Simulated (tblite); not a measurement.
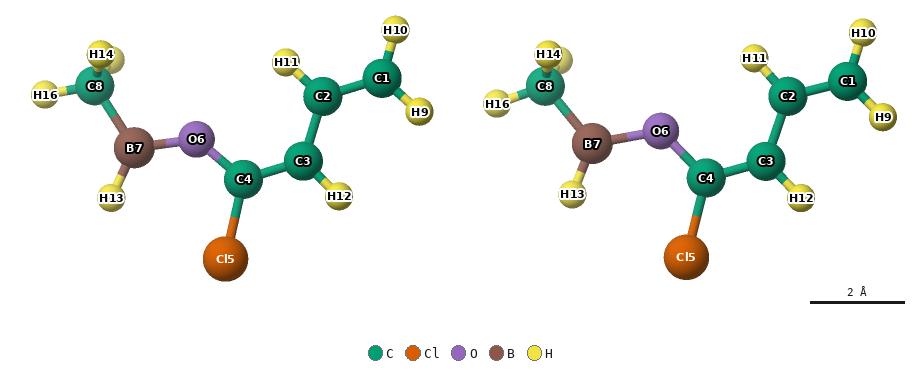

Two geometries of C5H8BClO, drawn at one scale. One is the start of a relaxation, the other its converged end. A ball-and-stick model, seen face on.

Method: GFN2-xTB geometry optimisation, gas phase (tblite). 

Which geometry has the lower energy?

The left one is the relaxed one. An H atom moves most after the best rigid fit: 0.27 Å. By element the largest moves are H 0.27 Å, C 0.20 Å, O 0.20 Å, B 0.10 Å, Cl 0.04 Å. Some distances before and after: B–O 1.496 → 1.346 Å, C–O 1.405 → 1.329 Å, C–C 1.466 → 1.443 Å, C–H 1.107 → 1.088 Å. Among the angles between lasting bonds that change: C–O–B 124.2° → 132.2°, O–B–C 119.5° → 115.4°, Cl–C–O 121.9° → 117.8°. After 48 geometry steps the energy has fallen by 12.0 kcal/mol. Cost: 0.29 s on 1 thread of Arm Neoverse V2, on a shared host.
